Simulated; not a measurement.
# Kohn anomalies in Os-Pt-Os stack of (111) layers

Aim: see how the phonons of Os-Pt-Os stack of (111) layers along the first symmetry line respond to the electronic smearing. The first relaxation steps of the session are not shown, so no cell shown is the starting entry, unless a step says so.

Method: DFT PBE, scalar-relativistic, plane waves, PAW.

## 1. The cell after earlier relaxation steps

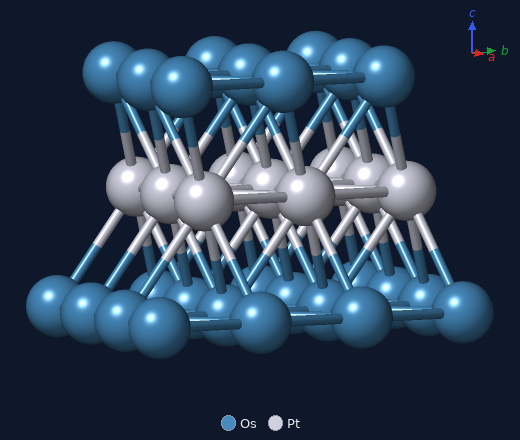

The starting structure, seen from the side, with the c axis up (osmium blue, platinum light grey). 3×3×1 cells are drawn. Some periodic images of atoms are drawn too.

The cell holds 3 atoms: 2 Os and 1 Pt. Its edges and angles: a = 2.682 Å, b = 2.682 Å, c = 32.853 Å, α = 90.0°, β = 90.0°, γ = 120.0°. Vacuum lies along c.

## 2. Relaxing tightly for phonons

Phonons are second derivatives about the minimum, so the remaining forces must be small: the thresholds are tightened. Earlier relaxation steps are not shown.

input.yaml

```yaml
crystal:
  lattice:
    - [2.68190374, 0.0, 0.0]
    - [-1.34095187, 2.3225967693, 0.0]
    - [0.0, 0.0, 32.8528545601]
  atoms:
    - { symbol: Os, position: [0.0, 0.0, 0.1674527605] }
    - { symbol: Pt, position: [0.3333333333, 0.6666666667, 0.2363026015] }
    - { symbol: Os, position: [0.6666666667, 0.3333333333, 0.3051524426] }
  periodic: [true, true, false]
kpoints:
  mp_grid: { grid: [12, 12, 1] }
hamiltonian:
  xc: pbe
scf:
  occupations: { method: methfessel_paxton, width: 0.2 }
output:
  forces: true
  stress: true
  eigenvalues: true
  write_density: true
  write_potential: true
  elf: true
  volumetric_format: npy
relax:
  adjacent_minimum: "off"
  f_tol: 0.001
  max_steps: 60
  cell: { stress_2d_tol: 0.002 }
```

The run is started by

```sh
$ dft run input.yaml --threads 4 --pin off --max-ram 8192MiB --backend cpu --events-out ev --progress --plain --runs-dir out
```

Numbers of over 12 decimals in the logs are rounded to 6 here.

Output:

```text
[the first part of the log is left out]
  E_vxc        = -867.734487  (∫ρ·V_xc dr)
  E_paw        = -27476.996215  (= ΣΔE_a)
  E_vpaw       = -706.738329  (= ΣTr[D̂ρ^β])
  E_aug_tail   = 0.000040  (compensation charges beyond the density's cutoff)
  E_ewald      = 103908.168568
  E_smearing   = -0.003492  (= −TS)
  E_closure    = 0.000000  (closes the sum)
  Σ components = -35289.196054   (vs F -35289.196054, Δ=0.00e0)
--- Forces (eV/Å), atoms counted from 1 ---
  atom   1  Os    -0.00000000     0.00000000     0.00001751
  atom   2  Pt    -0.00000000     0.00000000     0.00000000
  atom   3  Os     0.00000000    -0.00000000    -0.00001751
  max |Σ_I F_I| component: 9.25e-18 eV/Å
--- 2D stress c σ (N/m, compression-positive) ---
        0.000410       0.000000      -0.000000
        0.000000       0.000410       0.000000
       -0.000000       0.000000       0.000000
  P = ½ c Tr σ = 0.0004 N/m
--- Band table (eV; the first three rows and the last of 19) ---
  k-point 0: bands = ["-104.8003", "-91.7733", "-91.7732", "-59.1364", "-58.7383", "-58.7383", "-51.2794", "-51.2657", "-50.6995", "-50.6995", "-50.6992", "-50.6992", "-15.8144", "-13.6000", "-13.4418", "-9.8964", "-9.8964", "-9.8732", "-8.9055", "-8.4053", "-8.4053", "-7.6540", "-7.6540", "-6.8356", "-6.8356", "-6.7091", "-5.5085", "-4.6818", "-4.6818", "-4.1996"]
  k-point 1: bands = ["-104.7979", "-91.7683", "-91.7683", "-59.1315", "-58.7740", "-58.7469", "-51.2707", "-51.2582", "-50.7612", "-50.7610", "-50.7140", "-50.7137", "-15.5380", "-13.3084", "-13.1705", "-10.1125", "-9.8121", "-9.6865", "-9.3106", "-8.3408", "-8.2260", "-7.8446", "-7.3985", "-7.0323", "-6.8038", "-6.7490", "-6.1893", "-4.7262", "-4.4152", "-4.2397"]
  k-point 2: bands = ["-104.7913", "-91.7548", "-91.7547", "-59.1182", "-58.8709", "-58.7704", "-51.2471", "-51.2375", "-50.9281", "-50.9273", "-50.7534", "-50.7530", "-14.7828", "-12.6068", "-12.4744", "-10.5521", "-10.0190", "-9.5912", "-9.0888", "-8.3839", "-8.3107", "-8.1020", "-7.4845", "-7.0720", "-6.6576", "-6.5963", "-6.3043", "-4.8710", "-4.3275", "-3.8609"]
  k-point 18: bands = ["-104.7598", "-91.6897", "-91.6897", "-59.1043", "-59.1043", "-59.0542", "-51.3233", "-51.3200", "-51.3200", "-51.3191", "-51.1355", "-51.1355", "-11.4843", "-11.4843", "-11.2639", "-10.7638", "-10.7638", "-8.7535", "-8.0220", "-8.0151", "-8.0151", "-8.0036", "-7.0489", "-7.0489", "-5.5542", "-5.0420", "-5.0420", "0.2973", "0.9876", "0.9876"]
--- Relaxed structure (3 steps of the walk, 2 accepted, 1 SCFs on fresh bases) ---
  F+E_penalty+E_count = -35289.19605371 eV   max|allowed force component| = 1.751e-5 eV/Å   (the final SCF, on the basis selected at the relaxed cell)
  cell:  # Å, volume = 204.6294 Å³
    - [2.681835, 0.0, 0]
    - [-1.340918, 2.322537, 0]
    - [0, 0, 32.8528545601]
  atoms:
    - { symbol: Os, position: [0, 0, 0.167460] }
    - { symbol: Pt, position: [0.333333, 0.666667, 0.236303] }
    - { symbol: Os, position: [0.666667, 0.333333, 0.305145] }
```

The job ended after 8.5 s (4 threads of Arm Neoverse V2, shared host; peak memory 0.56 GiB; 32 s of CPU time).

Little changed from the start: no atom moved by 0.005 Å and no cell edge by 0.1 %.

This step gave:

```yaml
metallic_on_mesh: yes
gap_on_the_k_mesh: 0 eV
```

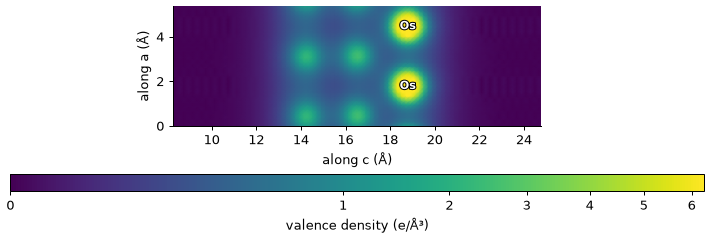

Valence density in the ca plane at fractional y = 0.333, with atoms of Os within 0.2 Å of it. It is the smooth field of the valence electrons, not physical close to the nuclei. The colour scale is stretched toward low values. The far vacuum is left out of the map.

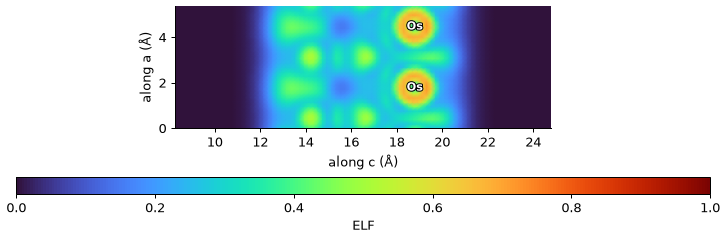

ELF in the ca plane at fractional y = 0.333, with atoms of Os within 0.2 Å of it. It is the smooth field of the valence electrons, not physical close to the nuclei. The far vacuum is left out of the map.

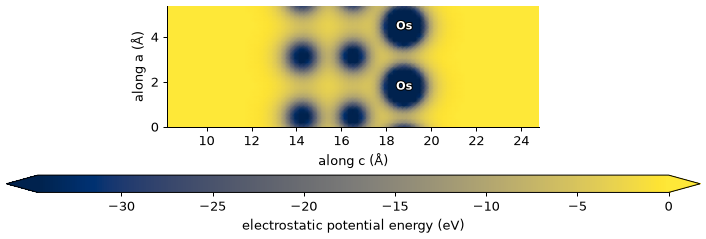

Electrostatic potential energy in the ca plane at fractional y = 0.333, with atoms of Os within 0.2 Å of it. With pseudopotentials it is smooth inside the atoms' cores, unlike the true potential. The far vacuum is left out of the map.

## 3. Wavevectors along a line: Fermi–Dirac smearing of 0.1 eV

The smearing blurs the Fermi surface that screens the phonons; a Fermi–Dirac width is an electronic temperature.

input.yaml

```yaml
crystal:
  lattice:
    - [2.6818352714, 0.0, 0.0]
    - [-1.3409176357, 2.3225374738, 0.0]
    - [0.0, 0.0, 32.8528545601]
  atoms:
    - { symbol: Os, position: [0.0, 0.0, 0.1674600735] }
    - { symbol: Pt, position: [0.3333333333, 0.6666666667, 0.2363026015] }
    - { symbol: Os, position: [0.6666666667, 0.3333333333, 0.3051451296] }
  periodic: [true, true, false]
kpoints:
  mp_grid: { grid: [18, 18, 1] }
hamiltonian:
  xc: pbe
scf:
  occupations: { method: fermi_dirac, width: 0.1 }
output:
  eigenvalues: true
phonons:
  method: dfpt
  qpoints:
    - [0, 0, 0]
    - [0.166666667, 0.0, 0.0]
    - [0.333333333, 0.0, 0.0]
    - [0.5, 0.0, 0.0]
```

Output:

```text
Warning: crystal.symmetry: narrowed to the stabiliser of the run's FFT grids — unitary ops 12 → 6. A phonons.method: dfpt run fills in the rows of the dynamical matrix that it does not solve by its symmetry operations, which is exact only for operations that map its FFT grids onto themselves: filled in by any other, the frequencies could depend on the order in which like atoms are typed, or, by more than the grids' own error, on where the crystal sits among the grids' points. Excluded: 6 operations. The run can therefore solve more perturbations, solve them on more k-points, or both, and cost more. [rest of the remark cut]
The run solves and reports these wavevectors of phonons.qpoints, in the list's order, at another value: [0.166666667, 0.0, 0.0] as [0.166667, 0.0, 0.0], [0.333333333, 0.0, 0.0] as [0.333333, 0.0, 0.0].
[...]
Crystal: 3 atoms, lattice volume = 204.629 Å³
Basis set: ecut = 420 eV, 4087 PW (Γ), exchange–correlation on 36×36×450 points (8 copies of the dense FFT grid, shifted against one another)
Bands: 30, of which v1, the nominal top of the filled ones, is band 25 counted from 1 (24 counted from 0)
Symmetry: 12 space group operations
k-points: 37 of 324 (irreducible under 6 space group operations, time reversal used)
[...]
SCF iter   1: F=—  HF=-35289.238330 eV  |F-HF|=—  |Δ(HF+E_count)|=         —  Δρ=3.62e-3  dr2=1.91e-2  ethr=1.77e-3  ⟨swp⟩=13.8  Hψ=8410  notcnv=0
[...]
SCF iter   9: F=-35289.241735 eV  HF=-35289.241735 eV  |F-HF|=7.13e-10  |Δ(HF+E_count)|=   5.55e-9  Δρ=7.75e-8  dr2=5.28e-12  ethr=1.00e-12  ⟨swp⟩=14.2  Hψ=10923  notcnv=0
SCF 1 converged in 9 iterations: F = -35289.241735 eV  dr2 = 5.28e-12
[...]
NSCF: frozen V_eff on 37 k-points
WARN: eigensolver did not converge (k=33): 1 band(s) unlocked after 2 eigensolves, warm-restarted (20 sweeps on the last) at ethr=2.33e-12 eV (storage-precision floor; scheduled 1.00e-12 eV) (lowest unlocked band 29, counted from 0; max residual 1.09e-5 eV among the unlocked bands, 1.09e-5 eV over every band; other slots of this pass that fall short are told together in one closing line; warning suppressed until the next SCF loop or pass starts)
WARN: eigensolver did not converge in 2 slots of this pass, the one above among them; of largest residual over every band (k=34): 1 band(s) unlocked (lowest unlocked band 29, counted from 0; max residual 7.27e-4 eV among the unlocked bands, 7.27e-4 eV over every band); of lowest unlocked band (k=33): band 29
[...]
DFPT response loops at q = (0, 0, 0) (fractional): preconditioner auto → none (partly filled bands, converged f_vac=0.732); β = 0.50; Broyden in place of MSR1
[...]
SCF converged after 9 iterations
Free energy (F): -35289.241735 eV
[...]
Internal energy: -35289.146530 eV  (E = F + TS)
E sigma→0 (E₀):  -35289.194133 eV
Entropy (-TS):   -0.095206 eV (-31.735 meV/atom)
Fermi energy:    -5.513204 eV
[...]
--- Band table (eV; the first three rows and the last of 37) ---
  k-point 0: bands = [... 21 lower, -7.7357, -7.7357, -6.8994, -6.8994, -6.7305, -5.5313, -4.7356, -4.7356, ... 1 higher]
  k-point 1: bands = [... 21 lower, -7.8262, -7.6216, -6.9627, -6.8679, -6.8176, -5.9133, -4.7548, -4.6057, ... 1 higher]
  k-point 2: bands = [... 21 lower, -8.0356, -7.2845, -7.2261, -6.8232, -6.7266, -6.5387, -4.8167, -4.3197, ... 1 higher]
  k-point 36: bands = [... 21 lower, -8.0673, -7.1030, -7.1030, -5.6083, -5.0851, -5.0851, 0.2517, 0.9326, ... 1 higher]
--- Phonons (Γ-DFPT): 6 representative perturbations + reference (Σ response iterations 30) ---
  ASR residual: 1.375e-3 → 0.000e0 eV/Å²; symmetrization residual: 1.451e-4 eV/Å²
  The last average, over the group as it would stand without the narrowing to the FFT grids, took up to 1.063e-5 eV/Å² of the zone centre's force constants
  ASR residual per site (eV/Å²): 1.38e-3 7.10e-4 1.35e-3
  Γ frequencies (cm⁻¹): 0.00 0.00 0.00 60.61 60.61 100.99 100.99 115.48 174.62
  non-analytic LO–TO correction: not included (Born effective charges unavailable; polar crystals: no LO–TO splitting at Γ)
--- Phonons (arbitrary-q DFPT): 4 explicit q-points ---
  q = [0, 0, 0] (of the zone-centre solve; hermiticity 2.01e-5, symmetrization 4.89e-13, taken by the last average 7.35e-7): -0.00 0.00 0.00 60.61 60.61 100.99 100.99 115.48 174.62
  q = [0.166667, 0, 0] (6 solved perturbations in 1485 linear systems a pass and spin channel, the states on 324 of 324 k-point pairs; hermiticity 7.27e-6, symmetrization 4.66e-9, taken by the last average 1.03e-6): 44.43 62.91 83.70 98.98 115.96 120.61 125.09 149.78 166.32
[...]
sum rule: each row above includes the acoustic sum rule's correction from the zone centre's row sums; it moved no ω² by more than (1.40 cm⁻¹)²
```

It took 11 min on 4 threads; peak memory 3.7 GiB.

In the SCF lines HF is the Harris–Foulkes energy and dr2 the Hartree energy of the density residual, in eV; the loop may stop once dr2 is under the threshold and the program's other checks hold. Hψ counts applications of the Hamiltonian.

Each wavevector solved by linear response. Table of frequency by |q| along the line; 7 of 9 lines:

```tsv
|q| along the line (Å⁻¹)	mode 1 (cm⁻¹)	mode 2 (cm⁻¹)	mode 3 (cm⁻¹)	mode 4 (cm⁻¹)	mode 5 (cm⁻¹)	mode 6 (cm⁻¹)	mode 7 (cm⁻¹)
0.000	0	0	0	60.6	60.6	101	101
0.451	44.4	62.9	83.7	99.0	116	121	125
0.902	87.5	92.1	93.4	110	126	132	153
1.353	79.6	86.3	91.1	116	126	135	145
```

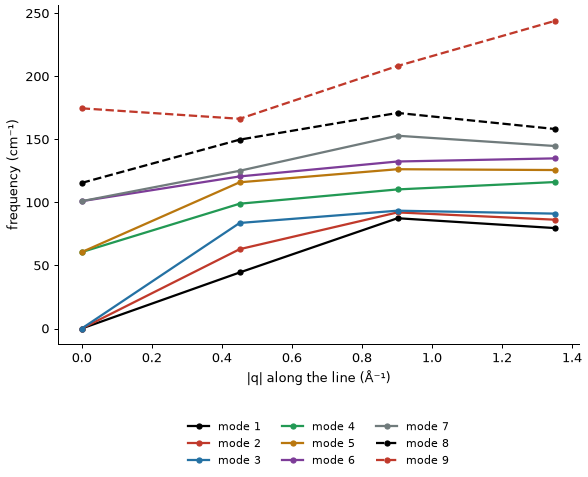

Frequency against |q| along the line.

## 4. Wavevectors along a line: Fermi–Dirac smearing of 0.25 eV

Each wavevector is solved by itself, so no interpolation smooths a dip of the branch.

Changes to input.yaml since step 3:

```diff
@@ -15,3 +15,3 @@
 scf:
-  occupations: { method: fermi_dirac, width: 0.1 }
+  occupations: { method: fermi_dirac, width: 0.25 }
 output:
```

Wider smearing eases the sum over k-points of a metal but moves the result away from its zero-temperature value.

Output:

```text
[...]
band count auto-derived: 33 (N_el = 50.0; filled up to band 25; 30 by the electrons, moments and atoms)
[...]
Crystal: 3 atoms, lattice volume = 204.629 Å³
Basis set: ecut = 420 eV, 4087 PW (Γ), exchange–correlation on 36×36×450 points (8 copies of the dense FFT grid, shifted against one another)
Bands: 33, of which v1, the nominal top of the filled ones, is band 25 counted from 1 (24 counted from 0)
Symmetry: 12 space group operations
k-points: 37 of 324 (irreducible under 6 space group operations, time reversal used)
[...]
SCF iter   1: F=—  HF=-35289.523170 eV  |F-HF|=—  |Δ(HF+E_count)|=         —  Δρ=3.70e-3  dr2=2.87e-2  ethr=1.77e-3  ⟨swp⟩=13.7  Hψ=9404  notcnv=0
[...]
SCF iter  10: F=-35289.525646 eV  HF=-35289.525646 eV  |F-HF|=2.33e-10  |Δ(HF+E_count)|=   1.60e-9  Δρ=4.73e-8  dr2=4.60e-12  ethr=1.00e-12  ⟨swp⟩=20.6  Hψ=11213  notcnv=0
SCF 1 converged in 10 iterations: F = -35289.525646 eV  dr2 = 4.60e-12
[...]
SCF converged after 10 iterations
Free energy (F): -35289.525646 eV
[...]
Internal energy: -35288.810624 eV  (E = F + TS)
E sigma→0 (E₀):  -35289.168135 eV
Entropy (-TS):   -0.715022 eV (-238.341 meV/atom)
Fermi energy:    -5.539544 eV
[...]
--- Band table (eV; the first three rows and the last of 37) ---
  k-point 0: bands = [... 21 lower, -7.7167, -7.7167, -6.8925, -6.8925, -6.7119, -5.5204, -4.7042, -4.7042, ... 4 higher]
  k-point 1: bands = [... 21 lower, -7.8074, -7.6026, -6.9532, -6.8595, -6.8001, -5.8973, -4.7236, -4.5762, ... 4 higher]
  k-point 2: bands = [... 21 lower, -8.0175, -7.2652, -7.2075, -6.8114, -6.7142, -6.5192, -4.7859, -4.2920, ... 4 higher]
  k-point 36: bands = [... 21 lower, -8.0462, -7.0924, -7.0924, -5.6044, -5.0603, -5.0603, 0.2513, 0.9395, ... 4 higher]
[...]
ASR residual: 9.176e-4 → 0.000e0 eV/Å²; symmetrization residual: 5.642e-5 eV/Å²
[...]
ASR residual per site (eV/Å²): 8.94e-4 4.36e-4 9.18e-4
  Γ frequencies (cm⁻¹): 0.00 0.00 0.00 58.19 58.19 96.87 96.87 115.08 173.06
[...]
--- Phonons (arbitrary-q DFPT): 4 explicit q-points ---
[...]
```

Run time: 13 min. Hardware: 4 threads; peak memory 3.9 GiB.

Each wavevector solved by linear response. Frequency against |q| along the line; 7 of 9 lines:

```tsv
|q| along the line (Å⁻¹)	mode 1 (cm⁻¹)	mode 2 (cm⁻¹)	mode 3 (cm⁻¹)	mode 4 (cm⁻¹)	mode 5 (cm⁻¹)	mode 6 (cm⁻¹)	mode 7 (cm⁻¹)
0.000	0	0	0	58.2	58.2	96.9	96.9
0.451	42.1	61.1	82.3	96.7	111	117	123
0.902	83.0	91.3	93.2	108	128	128	152
1.353	79.3	83.0	89.4	117	120	140	142
```

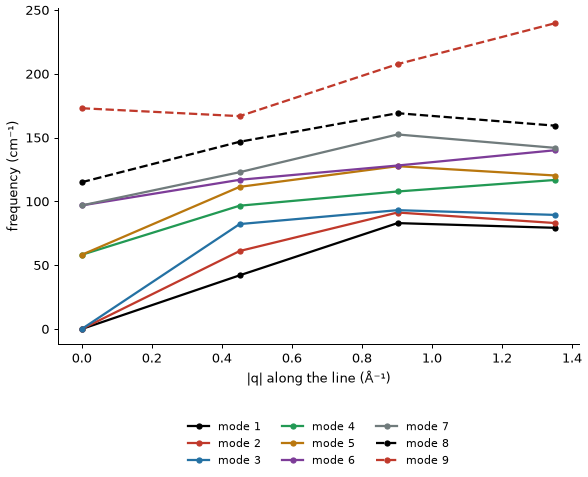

Frequency against |q| along the line.

Against step 3 (now smearing width 0.25 eV), the free energy moves by -94.6 meV an atom.

## 5. Smearing and the soft branch

Lowest frequency against |q| along the line:

```tsv
|q| along the line (Å⁻¹)	fermi dirac 0.1 eV, k 18x18x1 (cm⁻¹)	fermi dirac 0.25 eV, k 18x18x1 (cm⁻¹)
0.000	0	0
0.451	44.4	42.1
0.902	87.5	83.0
1.353	79.6	79.3
```

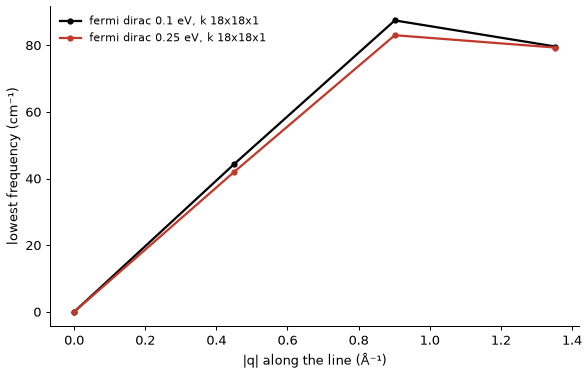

Lowest frequency, plotted against |q| along the line.

## 6. Results

```json
{
  "phonon run of the rows without a label of their own": "PBE, k 18×18×1",
  "lowest branch at the last solved point, Fermi–Dirac 0.1 eV": "79.6 cm⁻¹ at |q| = 1.35 Å⁻¹",
  "lowest branch at the last solved point, Fermi–Dirac 0.25 eV": "79.3 cm⁻¹ at |q| = 1.35 Å⁻¹"
}
```

What this shows: No branch softens by more than 4 % of the top frequency as the smearing narrows, so no anomaly that hangs on the smearing shows at these points. The line holds 4 wavevectors, so a narrow dip between them would be missed. Between Fermi–Dirac 0.25 eV and Fermi–Dirac 0.1 eV the largest change, with modes counted by rank of frequency, is in mode 5 at |q| = 1.35 Å⁻¹, from 120 to 126 cm⁻¹. Where branches cross, a count by rank can hide a softening. At the narrowest width the k mesh may not resolve the Fermi surface, so part of the change can be mesh noise. Spin–orbit coupling, left out here, matters for Os and Pt. The structure was built by hand as an ordered model, and its stability against other phases was not tested.

[Logs are printed without paths, hosts, clocks, repeated set-up lines and the standing remarks that a program may print on its own settings, such as how far it seeks lower states.]

[Hosts, paths, dates, database ids (printed as entryN), source tags and the programs' standing remarks are cut or masked in the printed files.]
